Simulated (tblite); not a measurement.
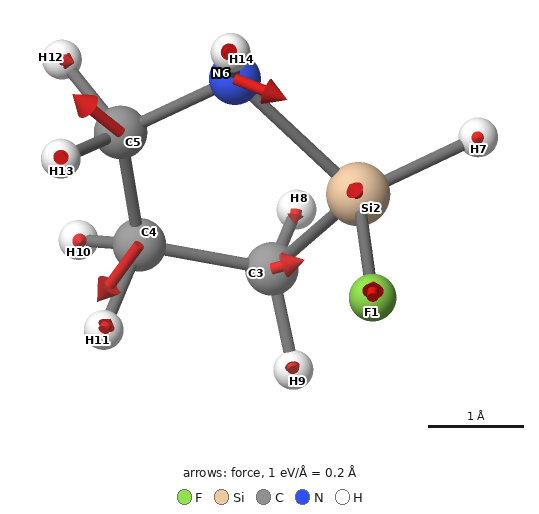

Starting geometry of C3H8FNSi with the computed forces as red arrows. The picture is a ball-and-stick view, seen from a free direction.

Computed with tblite 0.8.0, GFN2-xTB geometry optimisation, gas phase. 

What follows when this structure is relaxed?

It isn't relaxed: the largest force vector, on C4, is 4.19 eV/Å. The final displacements have little in common with the starting forces (cosine between the two patterns 0.22). After 70 geometry steps the energy has fallen by 81.9 kJ/mol. The atom that moves furthest after the best rigid fit is N6 (0.61 Å). By element the largest moves are N 0.61 Å, H 0.60 Å, F 0.50 Å, C 0.14 Å, Si 0.02 Å. Near-neighbour distances that change, for instance: Si2–N6 1.801 → 1.708 Å, C4–C5 1.451 → 1.528 Å, F1–Si2 1.683 → 1.616 Å, C3–C4 1.480 → 1.532 Å. Bond angles that change, for instance: Si2–N6–H14 111.7° → 126.1°, F1–Si2–H7 113.4° → 103.6°, C4–C5–N6 114.2° → 106.0°. Among other motions, torsion angles change about C4–C5 by about 35°. Cost: 0.35 s on 1 thread of Arm Neoverse V1 (shared host).
